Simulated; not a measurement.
## SnO (model cell, started as layered BN type): following an unstable mode

Aim: this structure of SnO (model cell, started as layered BN type) is to be tested for unstable modes, and one is followed downhill.

Calculated with an electronic-structure code; DFT PBE, scalar-relativistic, plane waves, PAW.

The structure was built from a prototype and need not be the compound's stable phase.

**1. Starting point**

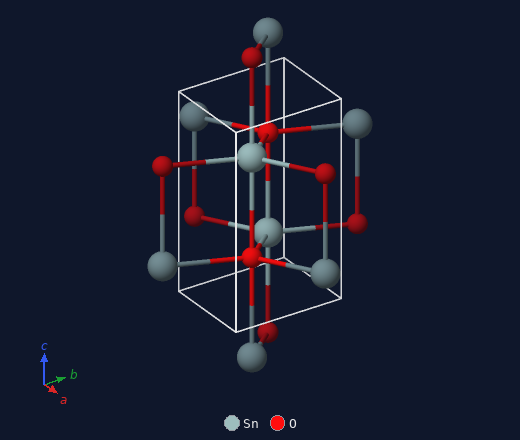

The starting structure, seen from a free direction (tin teal, oxygen red). Some periodic images of atoms are drawn too.

**2. Response at finite wavevector**

The cell comes from relaxations at this level that are not shown. Stability and thermal properties need the whole zone. Linear response on a 2×2×2 q mesh gives force constants as far as a supercell of that size would.

Contents of input.yaml:

```yaml
crystal:
  lattice:
    - [4.1730563351, 0.0, 0.0]
    - [-2.0865281675, 3.6139727976, 0.0]
    - [0.0, 0.0, 5.2350607344]
  atoms:
    - { symbol: Sn, position: [0.3333333333, 0.6666666667, 0.25] }
    - { symbol: Sn, position: [0.6666666667, 0.3333333333, 0.75] }
    - { symbol: O, position: [0.6666666667, 0.3333333333, 0.25] }
    - { symbol: O, position: [0.3333333333, 0.6666666667, 0.75] }
kpoints:
  mp_grid: { grid: [10, 10, 6] }
hamiltonian:
  xc: pbe
scf:
  occupations: { method: fixed }
output:
  eigenvalues: true
phonons:
  method: dfpt
  qmesh: [2, 2, 2]
  temperatures: { t_max: 1000, t_step: 50 }
  qpath:
    path:
      - [[0.0, 0.0, 0.0], [0.5, 0.0, 0.0], [0.33333333, 0.33333333, 0.0], [0.0, 0.0, 0.0], [0.0, 0.0, 0.5], [0.5, 0.0, 0.5], [0.33333333, 0.33333333, 0.5], [0.0, 0.0, 0.5]]
      - [[0.5, 0.0, 0.5], [0.5, 0.0, 0.0]]
      - [[0.33333333, 0.33333333, 0.5], [0.33333333, 0.33333333, 0.0]]
    npoints: 10
  dielectric: false
```

Run with:

```sh
$ dft run input.yaml --threads 4 --pin off --max-ram 7168MiB --backend cpu --events-out ev --progress --plain --runs-dir out
```

Numbers of over 12 decimals in the logs are rounded to 6 here.

Log:

```text
Engine: dft, aarch64-unknown-linux-gnu
Pseudopotentials: kind: paw
Pseudopotential: Sn, paw, valence charge 14, recommended cutoff 420 eV (normal), Sn.paw
Pseudopotential: O, paw, valence charge 6, recommended cutoff 420 eV (normal), O.paw
Functional definition: PBE
  parameter kappa = 0.804
  parameter beta = 0.066725
  exchange = pbe_x(kappa = kappa, mu = beta*pi^2/3)
  correlation = pbe_c(beta = beta)
Crystal: 4 atoms, lattice volume = 78.952 Å³
Basis set: ecut = 420 eV, 1535 PW (Γ), exchange–correlation on 60×60×72 points (8 copies of the dense FFT grid, shifted against one another)
Bands: 24, of which v1, the nominal top of the filled ones, is band 20 counted from 1 (19 counted from 0)
Symmetry: 24 space group operations
k-points: 56 of 600
Non-local potential: Sn, projectors of the file, l = 0: 2, l = 1: 2, l = 2: 2, l = 3: 2
Non-local potential: O, projectors of the file, l = 0: 2, l = 1: 2, l = 2: 1
PAW form: soft (Blöchl's): semilocal exchange-correlation on the pseudo side does not see the compensation charge
PAW one-centre angular grid: Sn, 590 points (default); XC on 64 Gauss nodes
PAW one-centre angular grid: O, 110 points (default); XC on 64 Gauss nodes
Initial density: superposition of atomic densities (neutral atoms: chi_scale 0, normalization atom), corrected by the library's trained network
Initial wavefunctions: pseudopotential atomic-orbital guess
Functional: x = pbe(κ = 0.804, μ = 0.219515), c = pbe(β = 0.066725)
SCF iter   1: F=—  HF=-13181.588551 eV  |F-HF|=—  |Δ(HF+E_count)|=         —  Δρ=6.34e-3  dr2=2.79e-2  ethr=1.77e-3  ⟨swp⟩=4.9  Hψ=5265  notcnv=0  defer=104
preconditioner: auto → Resta (q_TF=auto, 2.436 Å⁻¹)  ε∞=3.4  [insulator: Δε(μ)=0.643 eV  Ē_g=17.075 eV  n_scr=22 (ndim 8)  ℏωp=26.4 eV  f_vac=0.067  ε∞_Penn≈3.4]
SCF iter   2: F=—  HF=-13181.585645 eV  |F-HF|=—  |Δ(HF+E_count)|=   2.91e-3  Δρ=4.28e-3  dr2=1.13e-2  ethr=6.97e-5  ⟨swp⟩=2.0  Hψ=2351  notcnv=0  defer=107
SCF iter   3: F=—  HF=-13181.583791 eV  |F-HF|=—  |Δ(HF+E_count)|=   1.85e-3  Δρ=1.32e-3  dr2=5.90e-4  ethr=2.82e-5  ⟨swp⟩=2.0  Hψ=1766  notcnv=0  defer=109
SCF iter   4: F=—  HF=-13181.584546 eV  |F-HF|=—  |Δ(HF+E_count)|=   7.55e-4  Δρ=2.81e-4  dr2=7.42e-5  ethr=1.47e-6  ⟨swp⟩=2.8  Hψ=2437  notcnv=0  defer=109
SCF iter   5: F=—  HF=-13181.584574 eV  |F-HF|=—  |Δ(HF+E_count)|=   2.82e-5  Δρ=9.83e-5  dr2=1.28e-5  ethr=1.85e-7  ⟨swp⟩=2.1  Hψ=2448  notcnv=0  defer=3
SCF iter   6: F=—  HF=-13181.584599 eV  |F-HF|=—  |Δ(HF+E_count)|=   2.55e-5  Δρ=5.96e-5  dr2=3.14e-6  ethr=3.19e-8  ⟨swp⟩=2.1  Hψ=2385  notcnv=0  defer=12
SCF iter   7: F=—  HF=-13181.584600 eV  |F-HF|=—  |Δ(HF+E_count)|=   2.36e-7  Δρ=9.91e-6  dr2=9.69e-8  ethr=7.86e-9  ⟨swp⟩=2.1  Hψ=2367  notcnv=0
SCF iter   8: F=—  HF=-13181.584600 eV  |F-HF|=—  |Δ(HF+E_count)|=   7.30e-9  Δρ=1.23e-6  dr2=1.44e-9  ethr=2.42e-10  ⟨swp⟩=2.0  Hψ=2464  notcnv=0
SCF iter   9: F=—  HF=-13181.584600 eV  |F-HF|=—  |Δ(HF+E_count)|=   1.01e-9  Δρ=3.20e-7  dr2=9.10e-11  ethr=3.61e-12  ⟨swp⟩=2.0  Hψ=1792  notcnv=0
SCF iter  10: F=-13181.584600 eV  HF=-13181.584600 eV  |F-HF|=0.00e0  |Δ(HF+E_count)|=  2.55e-11  Δρ=3.47e-8  dr2=8.95e-13  ethr=1.00e-12  ⟨swp⟩=7.7  Hψ=7702  notcnv=0
SCF 1 converged in 10 iterations: F = -13181.584600 eV  dr2 = 8.95e-13
  greatest PAW one-centre occupation: 0.993 electrons in one spin orbital (limit 2), on the Sn atom at site 1 (counted from 0), in its partial waves of l = 2
NSCF: frozen V_eff on 56 k-points
NSCF: frozen V_eff on 124 k-points
DFPT response loops at q = (0, 0, 0) (fractional): preconditioner auto → Resta (q_TF=auto, 2.436 Å⁻¹)  ε∞=9.4 (no band partly filled); β = 1.00, the filter's whole step (`scf.mixing.beta` (0.50) is not read by the response loops at its default; to damp them type it under 1.00, their step now; it binds the ground state too); Broyden in place of MSR1
NSCF: frozen V_eff on 248 k-points
DFPT response loops at q = (0, 0, -0.5) (fractional): mixed as the last ones told, above
NSCF: frozen V_eff on 248 k-points
DFPT response loops at q = (0, -0.5, 0) (fractional): mixed as the last ones told, above
NSCF: frozen V_eff on 248 k-points
DFPT response loops at q = (0, -0.5, -0.5) (fractional): mixed as the last ones told, above
SCF converged after 10 iterations
Free energy (F): -13181.584600 eV
Harris-Foulkes:  -13181.584600 eV  (|F-HF|=0.00e0)
Internal energy: -13181.584600 eV  (E = F + TS)
E sigma→0 (E₀):  -13181.584600 eV
Fermi energy:    8.592559 eV
--- Per-component energies (eV) ---
  E_band       = -230.916895
  E_kinetic    = 715.587667
  E_local      = -2653.364134  (includes V_loc(G=0)·N_el)
  E_nonlocal   = 29.740952
  E_hartree    = 1412.143181
  E_xc         = -914.175983
  E_vxc        = -381.112966  (∫ρ·V_xc dr)
  E_paw        = -8578.495113  (= ΣΔE_a)
  E_vpaw       = -766.059423  (= ΣTr[D̂ρ^β])
  E_aug_tail   = 0.004652  (compensation charges beyond the density's cutoff)
  E_ewald      = -3193.025822
  E_smearing   = -0.000000  (= −TS)
  E_closure    = 0.000000  (closes the sum)
  Σ components = -13181.584600   (vs F -13181.584600, Δ=0.00e0)
--- Band table (eV; the first three rows and the last of 56) ---
  k-point 0: bands = [... 16 lower, 4.2660, 5.1050, 5.1050, 5.3700, 11.8312, 11.9229, 11.9229, 12.6813]
  k-point 1: bands = [... 16 lower, 4.8334, 5.0580, 5.0580, 5.6989, 11.5800, 11.8874, 11.8874, 12.5449]
  k-point 2: bands = [... 16 lower, 4.9202, 4.9202, 6.0041, 6.3729, 11.1213, 11.8634, 11.8634, 12.2442]
  k-point 55: bands = [... 16 lower, 5.4377, 5.4377, 8.5926, 8.5926, 9.2764, 9.2764, 11.2253, 11.2253]
--- Phonons (Γ-DFPT): 4 representative perturbations + reference (Σ response iterations 14) ---
  ASR residual: 3.521e-5 → 0.000e0 eV/Å²; symmetrization residual: 1.580e-6 eV/Å²
  ASR residual per site (eV/Å²): 2.46e-5 2.46e-5 3.52e-5 3.52e-5
  Γ frequencies (cm⁻¹): -287.61 -183.37 0.00 0.00 0.00 74.27 74.27 134.27 134.35 134.35 178.97 178.97
--- Phonons (arbitrary-q DFPT): 4 irreducible q on the 2×2×2 mesh ---
  q = [0.0000, 0.0000, 0.0000] (star 1, of the zone-centre solve; hermiticity 8.70e-7, symmetrization 1.83e-10): -287.61 -183.37 -0.00 -0.00 0.00 74.27 74.27 134.27 134.35 134.35 178.97 178.97
  q = [0.0000, 0.0000, -0.5000] (star 1, 4 solved perturbations in 360 linear systems a pass and spin channel, the states on 124 of 600 k-point pairs; hermiticity 9.72e-7, symmetrization 1.18e-7): 53.56 53.56 53.56 53.56 90.68 90.68 168.73 168.73 168.73 168.73 223.37 223.37
  q = [0.0000, -0.5000, 0.0000] (star 3, 6 solved perturbations on 124 of 600 k-point pairs; hermiticity 8.84e-7, symmetrization 1.77e-10): -276.74 -230.01 -211.32 -142.03 57.60 68.35 98.71 105.56 126.81 135.86 187.47 208.80
  q = [0.0000, -0.5000, -0.5000] (star 3, 6 solved perturbations on 124 of 600 k-point pairs; hermiticity 9.41e-7, symmetrization 4.70e-7): -183.71 -183.71 33.66 33.66 84.92 84.92 153.69 153.69 159.03 159.03 272.75 272.75
  sum rule: each row above includes the acoustic sum rule's correction from the zone centre's row sums; it moved no ω² by more than (0.77 cm⁻¹)²
  mesh force constants: q→R imaginary residual 2.73e-17; ASR residual 3.521e-5 → 0.000e0 eV/Å²; symmetrization residual 4.441e-15 eV/Å²
  interpolated dispersion: 93 rows × 12 modes
  density of states and harmonic sums: on the 18×18×12 q-mesh, interpolated from the force constants of a 2×2×2 supercell (no non-analytic term)
  largest difference from the sums on the solved wave vectors: F 4.86e-2 eV, S 9.05e-5 and C_V 4.09e-5 eV/K
  zero-point energy: 0.067501 eV/cell   skipped modes (ω ≤ 0): 836, of them read as no rigid motion or as one in doubt: 833 (3.355e0 modes/cell left out, lowest -287.61 cm⁻¹)   left out of the sums: 2.80e-1 of the cell's modes: C_V's classical limit lies that fraction below 3 k_B per atom; for a crystal, a wire or a layer, F and S can be off by more, and a phonons.interpolated_qmesh denser along its periods is the remedy for the sampling
```

It took 2 min on 4 threads of Arm Neoverse V2, shared host; peak memory 0.94 GiB; 7.7 min of CPU time.

In the SCF lines HF is the Harris–Foulkes energy and dr2 the Hartree energy of the density residual, in eV; the loop may stop once dr2 is under the threshold and the program's other checks hold. Hψ counts applications of the Hamiltonian.

This step gave:

```
gap on the k-mesh                                       : 0.6838 eV
volume per atom                                         : 19.74 Å³
sum-rule residual before enforcement                    : 3.52e-5 eV/Å²
lowest frequency on the path                            : -287.6 cm⁻¹
point group                                             : 6/mmm
highest frequency on the path or at a solved wavevector : 272.8 cm⁻¹
highest optical mode at the zone centre (no LO-TO term) : 179.0 cm⁻¹
lowest optical zone-centre mode                         : -287.6 cm⁻¹
lowest mode on the q mesh (acoustic modes at Γ apart)   : -287.6 cm⁻¹
```

Frequencies (cm⁻¹) solved at each irreducible wavevector; negative means imaginary. Frequencies by wavevector, by row:

```csv
q in reciprocal lattice units,star,mode 1,mode 2,mode 3,mode 4,mode 10,mode 11,mode 12
0 0 0,1,-287.6,-183.4,0,0,134.3,179,179
0 0 -0.5,1,53.6,53.6,53.6,53.6,168.7,223.4,223.4
0 -0.5 0,3,-276.7,-230,-211.3,-142,135.9,187.5,208.8
0 -0.5 -0.5,3,-183.7,-183.7,33.7,33.7,159,272.8,272.8
```

Interpolated from a 2×2×2 q mesh, rough between the solved points, without the LO-TO term. Phonon branches along the path, in cm⁻¹:

```
    point  branch 1  branch 2  branch 3  branch 4  branch 9  branch 10  branch 11  branch 12
        Γ      -288      -183         0         0       134        134        179        179
        M      -277      -230      -211      -142       127        136        188        209
        K      -247      -247      -135       -55       122        122        123        136
        Γ      -288      -183         0         0       134        134        179        179
        A        54        54        54        54       169        169        223        223
        L      -184      -184        34        34       159        159        273        273
        H       -90       -90       -37       -37       153        153        254        254
        A        54        54        54        54       169        169        223        223
jump to L      -184      -184        34        34       159        159        273        273
        M      -277      -230      -211      -142       127        136        188        209
jump to H       -90       -90       -37       -37       153        153        254        254
        K      -247      -247      -135       -55       122        122        123        136
```

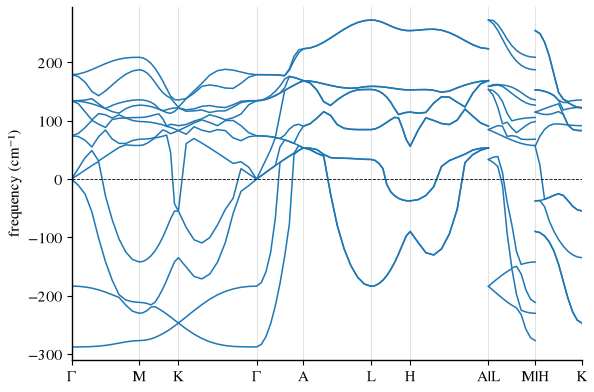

Phonon branches along the path.

Symmetry leaves 4 wavevectors to solve. The lowest mode among them, the acoustic zeros apart, lies at Γ and is imaginary, 287.6i cm⁻¹, so the energy falls along it.

**3. The mode frozen in, largest atomic shift 0 Å**

The mode followed lies at Γ with frequency 287.6i cm⁻¹, the softest among the wavevectors solved. At small amplitude the distorted cell has space group no. 164 by a symmetry search on the positions. The undistorted cell that holds it gives the zero of energy on the same k mesh.

input.yaml, the sections that differ from step 2:

```yaml
scf:
  occupations: { method: gaussian, width: 0.02 }
output:
  forces: true
  stress: true
  eigenvalues: true
# crystal, kpoints, hamiltonian: as in step 2
# phonons: removed
```

Log:

```text
[...]
Crystal: 4 atoms, lattice volume = 78.952 Å³
Basis set: ecut = 420 eV, 1535 PW (Γ), exchange–correlation on 60×60×72 points (8 copies of the dense FFT grid, shifted against one another)
Bands: 24, of which v1, the nominal top of the filled ones, is band 20 counted from 1 (19 counted from 0)
Symmetry: 24 space group operations
[...]
k-points: 56 of 600
[...]
--- Band table (eV; the first three rows and the last of 56) ---
  k-point 0: bands = [... 16 lower, 4.2660, 5.1050, 5.1050, 5.3700, 11.8313, 11.9229, 11.9229, 12.6813]
  k-point 1: bands = [... 16 lower, 4.8334, 5.0580, 5.0580, 5.6989, 11.5800, 11.8874, 11.8874, 12.5449]
  k-point 2: bands = [... 16 lower, 4.9202, 4.9202, 6.0041, 6.3729, 11.1213, 11.8634, 11.8634, 12.2442]
  k-point 55: bands = [... 16 lower, 5.4377, 5.4377, 8.5926, 8.5926, 9.2764, 9.2764, 11.2253, 11.2253]
[key lines of the parts left out:]
SCF converged after 8 iterations
Free energy (F): -13181.584600 eV
Fermi energy:    8.934476 eV
P = ⅓ Tr σ = 0.0033 GPa (0.033 kbar)
```

The job ended after 1.7 s (4 threads; peak memory 0.4 GiB; 6.1 s of CPU time).

This step gave:

```
pressure                         : 0.003263 GPa
energy from the undistorted cell : 0 meV/atom
```

At this level the gap is 0.68 eV on the k-mesh of the self-consistent run, which can miss the band edges.

**4. The mode frozen in, largest atomic shift 0.45 Å**

The atoms are moved along the unstable eigenvector, the largest shift by 0.45 Å, with the cell fixed.

input.yaml, the sections that differ from step 3:

```yaml
crystal:
  lattice:
    - [4.1730563351, 0.0, 0.0]
    - [-2.0865281675, 3.6139727976, 0.0]
    - [0.0, 0.0, 5.2350607344]
  atoms:
    - { symbol: Sn, position: [0.3333333333, 0.6666666667, 0.2425074702] }
    - { symbol: Sn, position: [0.6666666667, 0.3333333333, 0.7574925298] }
    - { symbol: O, position: [0.6666666667, 0.3333333333, 0.1640411119] }
    - { symbol: O, position: [0.3333333333, 0.6666666667, 0.8359588881] }
# kpoints, hamiltonian, scf, output: as in step 3
```

Log:

```text
[...]
Crystal: 4 atoms, lattice volume = 78.952 Å³
Basis set: ecut = 420 eV, 1535 PW (Γ), exchange–correlation on 60×60×72 points (8 copies of the dense FFT grid, shifted against one another)
Bands: 24, of which v1, the nominal top of the filled ones, is band 20 counted from 1 (19 counted from 0)
Symmetry: 12 space group operations
[...]
k-points: 72 of 600
[...]
--- Band table (eV; the first three rows and the last of 72) ---
  k-point 0: bands = [... 16 lower, 3.9683, 5.2937, 5.2937, 7.1766, 11.7894, 11.8493, 11.8493, 12.7843]
  k-point 1: bands = [... 16 lower, 4.0055, 5.2749, 5.2749, 7.2998, 11.5872, 11.7047, 11.7048, 12.7849]
  k-point 2: bands = [... 16 lower, 4.7723, 5.2313, 5.2313, 7.3439, 11.3273, 11.4638, 11.4638, 12.7429]
  k-point 71: bands = [... 16 lower, 5.2209, 5.3557, 7.2653, 7.5602, 9.8281, 10.2793, 11.1225, 12.0287]
[key lines of the parts left out:]
SCF converged after 7 iterations
Free energy (F): -13182.232504 eV
Fermi energy:    8.097518 eV
P = ⅓ Tr σ = 1.2391 GPa (12.391 kbar)
```

The job ended after 2 s (4 threads; peak memory 0.42 GiB; 7.3 s of CPU time).

This step gave:

* pressure: 1.239 GPa
* gap on the k-mesh: 0.5898 eV
* energy from the undistorted cell: -162.0 meV/atom

The energy, extrapolated to zero smearing, is -161.98 meV/atom against the undistorted cell.

The run ends at a pressure of 1.24 GPa, with forces up to 0.43 eV/Å.

**5. Energy along the mode, all amplitudes (two of the runs are shown above)**

An imaginary frequency means negative curvature, so the energy should fall and then rise again as anharmonic terms take over.

This step gave:

```yaml
depth_at_the_lowest_point_sampled: 162.0 meV/atom
largest_atomic_shift_at_that_point: 0.45 Å
```

The energy from the parent by largest atomic shift:

| largest atomic shift (Å) | energy from the parent (meV/atom) |
| --- | --- |
| 0.000 | 0 |
| 0.040 | -2.06 |
| 0.080 | -8.25 |
| 0.140 | -24.8 |
| 0.220 | -58.1 |
| 0.320 | -109 |
| 0.450 | -162 |
| 0.600 | -123 |

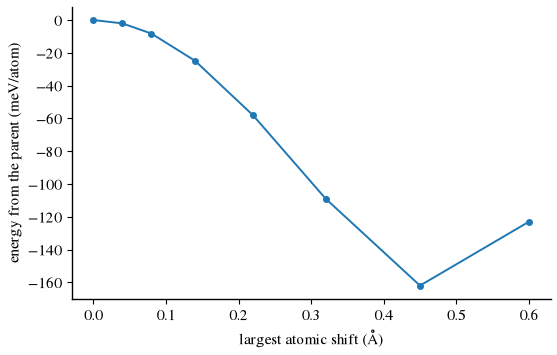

Energy from the parent against largest atomic shift.

Displacement at unit largest shift by atom:

```
atom  x (Å)  y (Å)  z (Å)  size
 Sn1   0.00   0.00  -0.09  0.09
 Sn2   0.00   0.00   0.09  0.09
  O3   0.00   0.00  -1.00  1.00
  O4   0.00   0.00   1.00  1.00
```

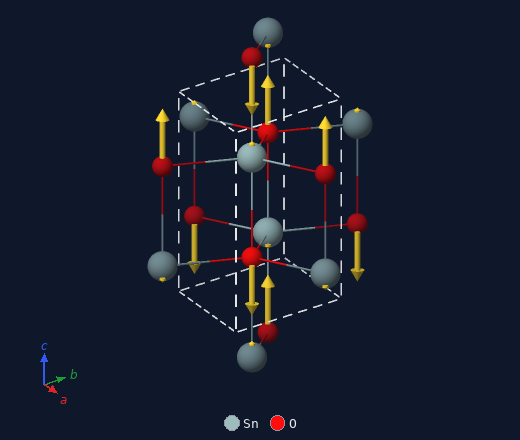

Displacement at unit largest shift as arrows, the longest 1 Å. Some periodic images of atoms are drawn too.

The lowest of the steps tried is at 0.45 Å, 162 meV/atom below the parent; the bottom of the well need not coincide with a step.

[end of part 1 of 3]

[Logs are printed without paths, hosts, clocks, repeated set-up lines and the standing remarks that a program may print on its own settings, such as how far it seeks lower states.]

[Hosts, paths, dates, database ids (printed as entryN), source tags and the programs' standing remarks are cut or masked in the printed files.]
